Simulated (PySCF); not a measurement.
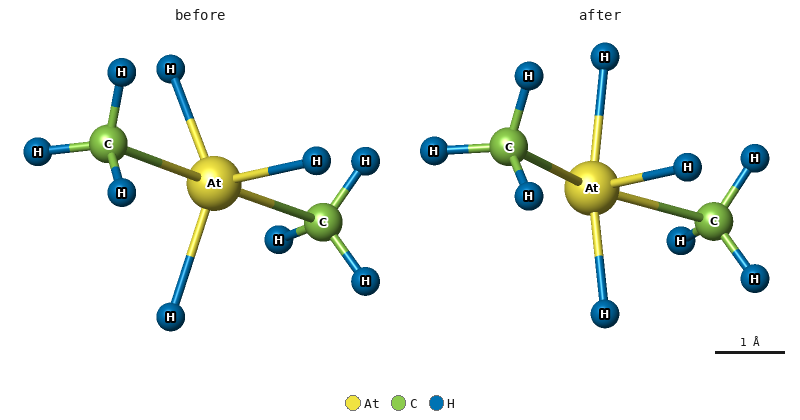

The structure of C$_{2}$H$_{9}$At before (left) and after (right) a relaxation, at one scale.

The picture is a ball-and-stick view, seen from a free direction.

The start is a saddle point found before, displaced along its imaginary mode.

The calculation used RKS TPSS, At def2-SVP with ECP60, C def2-SVP, H def2-SVP; non-relativistic Hamiltonian with scalar-relativistic core potentials; density fitting in PySCF 2.14.0. Settings: symmetry kept (C2v).

Q: Summarise the run.

A: The largest moves after the best rigid fit, 0.64 Å, are those of H atoms. By element the largest moves are H 0.64 Å, At 0.41 Å, C 0.14 Å. Among the contacts that change: At–H 1.890 → 1.764 Å, At–C 2.548 → 2.461 Å, At–H 2.045 → 1.966 Å. Among the angles between lasting bonds that change: H–At–H 134.0° → 165.9°, H–At–H 113.0° → 82.9°, C–At–C 178.6° → 163.3°. Over 11 geometry steps the energy falls by 1.045 eV. Largest force component: 0.4 eV/Å at the start, 0.0028 eV/Å at the end. The run took 51 s on 2 threads of Intel(R) Xeon(R) 6975P-C (Granite Rapids), on a shared host, peak memory 1.8 GiB.
